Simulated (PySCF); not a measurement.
**Geometry relaxation of SiH$_{4}$**

The run: geometry relaxation of SiH$_{4}$. Method and program: RKS PBE0-D4/def2-TZVP, density fitting (PySCF 2.14.0).

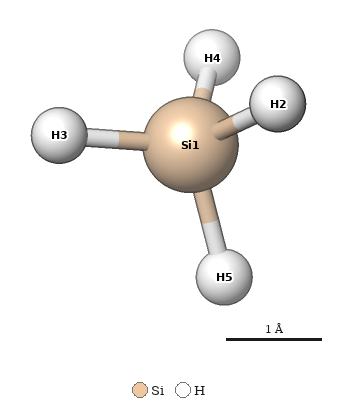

The input geometry (ball-and-stick view, seen at a tilt; atoms are numbered from 1 in the order of the input).

## The input
```python
import json, numpy as np
from pyscf import gto, scf, dft, mp, cc
EV, BOHR = 27.211386245988, 0.529177210903
mol = gto.M(atom="""
Si 0.927612 0.771649 0.549991
H 0.501605 -0.519806 -0.113652
H 2.374797 0.641919 0.833736
H 0.647698 1.874381 -0.397649
H 0.133754 0.918741 1.791167
""", basis="def2-tzvp", charge=0, spin=0, max_memory=7225, verbose=0)
def mean_field(mol, dm=None):
    mf = dft.RKS(mol, xc="pbe0").density_fit()
    mf.conv_tol = 1e-9; mf.grids.level = 4
    mf.kernel(dm0=dm)
    if not mf.converged: mf = mf.newton().run(mf.mo_coeff, mf.mo_occ)
    assert mf.converged
    return mf
def d4(mol):
    from pyscf.dispersion.dftd4 import DFTD4Dispersion
    real = gto.M(atom=[(mol.atom_pure_symbol(i), mol.atom_coord(i)) for i in range(5)], unit='B', charge=mol.charge, spin=None, basis='def2-svp', verbose=0)
    r = DFTD4Dispersion(real, xc="pbe0", atm=True).get_dispersion(grad=True); return r["energy"], r["gradient"]
def energy_and_gradient(mol, dm=None):
    mf = mean_field(mol, dm); e, g = d4(mol)
    return mf, (mf.e_tot + e) * EV, (mf.nuc_grad_method().kernel()[:5] + g) * EV / BOHR
out = {}
# rational-function steps on a BFGS-updated Hessian; the first Hessian (eV/A^2) comes from GFN2-xTB
H = np.load("h0.npy"); x = mol.atom_coords(unit="A").ravel(); dm = old = None; trust = 0.2; steps = []
for it in range(90):
    mol.set_geom_(x.reshape(-1, 3), unit="A"); mf, e, g = energy_and_gradient(mol, dm); g = g.ravel(); dm = mf.make_rdm1()
    print(f"relax step {it + 1}: E = {e:.6f} eV, largest force component {abs(g).max():.4f} eV/A", flush=True); steps.append([e, x.reshape(-1, 3).tolist(), (-g).reshape(-1, 3).tolist()])
    if abs(g).max() < 0.008: out['converged'] = True; break
    if old is not None:
        s, z = x - old[0], g - old[1]
        if s @ z > 1e-8: H = H + np.outer(z, z) / (s @ z) - np.outer(H @ s, H @ s) / (s @ H @ s)
        trust = max(0.03, trust / 2) if e > old[2] + 1e-4 else min(0.35, trust * 1.3)
    w, V = np.linalg.eigh(H); w = np.maximum(abs(w), 0.08); f = V.T @ g; M = np.diag(np.append(w, 0.0)); M[-1, :-1] = M[:-1, -1] = f
    dx = V @ (-f / (w - np.linalg.eigvalsh(M)[0])); big = np.linalg.norm(dx.reshape(-1, 3), axis=1).max(); dx *= min(1, trust / big)
    old = (x, g, e); x = x + dx
out.update(energy=e, forces=steps[-1][2], positions=steps[-1][1], steps=steps)
out['s2'] = mf.spin_square()[0]; out['nelec'] = mol.nelec
print(f"Total energy {out['energy']:.6f} eV, <S^2> {out['s2']:.4f}")
json.dump(out, open("out.json", "w"), default=float)
```

Command:
```bash
OMP_NUM_THREADS=4 python run.py
```

## Output
```
relax step 1: E = -7939.100674 eV, largest force component 0.7858 eV/A
relax step 2: E = -7939.118757 eV, largest force component 0.3094 eV/A
relax step 3: E = -7939.121136 eV, largest force component 0.0223 eV/A
relax step 4: E = -7939.121160 eV, largest force component 0.0045 eV/A
```

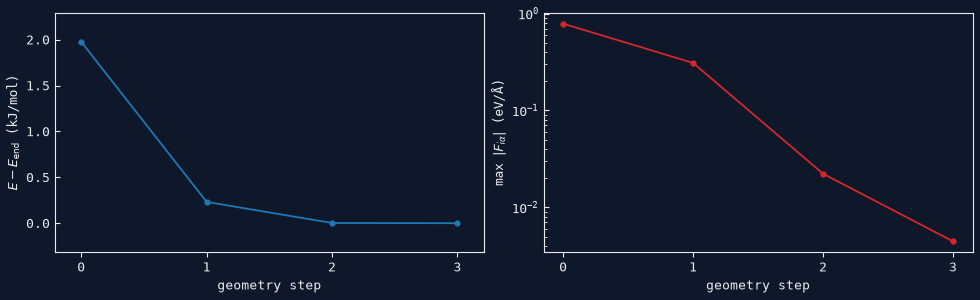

Progress of the relaxation, step by step (the first geometry is step 0 here and step 1 in the log).

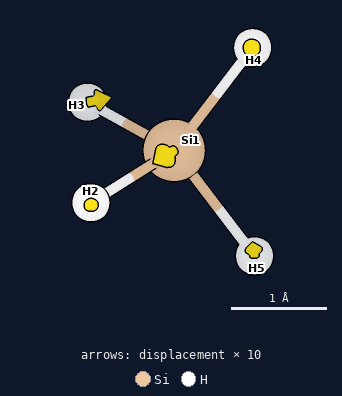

The starting structure with the displacements as yellow arrows, magnified 10 times (ball-and-stick view, seen at a tilt). The two geometries are laid on each other by the best rigid fit. Si1 moves most after the best rigid fit: 0.040 Å. Largest moves by element: Si 0.040 Å, H 0.029 Å. Among the contacts that change: Si1–H2 1.513 → 1.485 Å, Si1–H3 1.480 → 1.485 Å. Among the angles that change: H2–Si1–H3 106.5° → 109.4°, H3–Si1–H4 111.9° → 109.5°. The energy falls by 1.98 kJ/mol in 3 geometry steps. The largest force component goes from 0.79 to 0.0045 eV/Å. (Atoms are counted from 1 in the order of the input.)

```
Total energy -7939.121160 eV, <S^2> 0.0000
```

## Trajectory as extended XYZ (Å, eV, eV/Å), 4 frames, from step=1 to step=4
```
5
Properties=species:S:1:pos:R:3:forces:R:3 step=1 energy=-7939.10067
Si    0.9276    0.7716    0.5500   -0.2550  -0.7858  -0.4011
H     0.5016   -0.5198   -0.1137    0.0915   0.3791   0.1864
H     2.3748    0.6419    0.8337    0.0625   0.1600   0.0834
H     0.6477    1.8744   -0.3976    0.0550   0.1306   0.0486
H     0.1338    0.9187    1.7912    0.0460   0.1161   0.0827
5
Properties=species:S:1:pos:R:3:forces:R:3 step=2 energy=-7939.11876
Si    0.9133    0.7277    0.5276    0.1196   0.3094   0.1628
H     0.4884   -0.5252   -0.1192   -0.0551  -0.1824  -0.0926
H     2.3660    0.6748    0.8457   -0.0498  -0.0409  -0.0292
H     0.6640    1.8788   -0.3808   -0.0136  -0.0545   0.0055
H     0.1538    0.9309    1.7903   -0.0011  -0.0317  -0.0465
5
Properties=species:S:1:pos:R:3:forces:R:3 step=3 energy=-7939.12114
Si    0.9176    0.7375    0.5329   -0.0218  -0.0200  -0.0141
H     0.4819   -0.5243   -0.1205    0.0092   0.0223   0.0119
H     2.3676    0.6612    0.8403    0.0107  -0.0013   0.0020
H     0.6644    1.8804   -0.3805    0.0011  -0.0003  -0.0004
H     0.1541    0.9320    1.7914    0.0008  -0.0007   0.0006
5
Properties=species:S:1:pos:R:3:forces:R:3 step=4 energy=-7939.12116
Si    0.9170    0.7376    0.5328    0.0045  -0.0026   0.0000
H     0.4859   -0.5245   -0.1196   -0.0012  -0.0020  -0.0011
H     2.3676    0.6640    0.8415   -0.0018   0.0011   0.0000
H     0.6627    1.8791   -0.3817   -0.0004   0.0023  -0.0008
H     0.1524    0.9306    1.7906   -0.0010   0.0011   0.0019
```

## Summary

| quantity | value |
| --- | --- |
| outcome | converged |
| total energy | −7939.1212 eV |
| largest force (length of the vector) at the end | 0.005 eV/Å |
| hardware | 4 threads of AMD EPYC, 23 GiB of memory available, shared host |
| wall time | 4.3 s (CPU time 13 s) |
| peak memory | 0.61 GiB |
